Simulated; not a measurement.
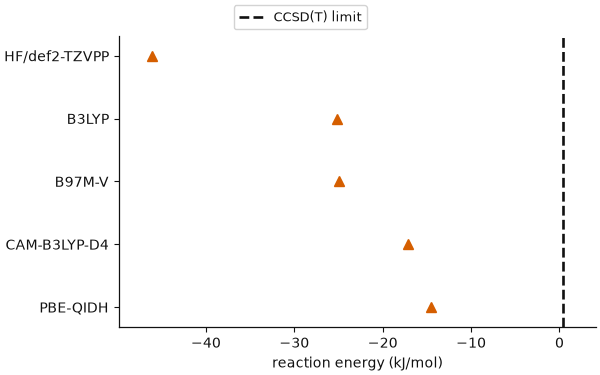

Electronic reaction energy of C₂H₈InNO (C[N](C)[InH][OH]) + H₂ ([H][H]) → InH₃O ([OH][InH2]) + C₂H₇N (CNC) (SMILES in brackets) at several levels (functionals in def2-TZVPP unless a basis is named), isolated molecules at PBE0-D4 triple-zeta geometries, minima by their frequencies, no zero-point or thermal terms. The line is frozen-core CCSD(T) at the basis limit (MP2 extrapolated from triple and quadruple zeta, plus CCSD(T) less MP2 in a smaller set). PBE-QIDH holds a correlation term that converges slowly with the basis, so part of the distance to the limit is basis error. No dispersion term is added to B3LYP and PBE-QIDH. Core potentials past Kr. The limit lies 6.8 kJ/mol from CCSD(T)/def2-TZVPP, so the line itself is uncertain by a part of that.

Question: What range do the values span, the line included?

Answer: From −46.2 kJ/mol (HF/def2-TZVPP) to 0.4 kJ/mol (CCSD(T) limit).

Question: Give the values.

Answer:
| level | kJ/mol | less CCSD(T) limit |
| --- | --- | --- |
| HF/def2-TZVPP | −46.2 | −46.6 |
| B3LYP | −25.1 | −25.6 |
| B97M-V | −25.0 | −25.4 |
| CAM-B3LYP-D4 | −17.1 | −17.5 |
| PBE-QIDH | −14.6 | −15.0 |
| CCSD(T) limit | 0.4 | 0.0 |

Caveats: outer-core shells are correlated without core-valence functions, which makes the correlated values less sure; spin-orbit coupling is left out, and with In it can shift these values; one conformer of each flexible molecule.
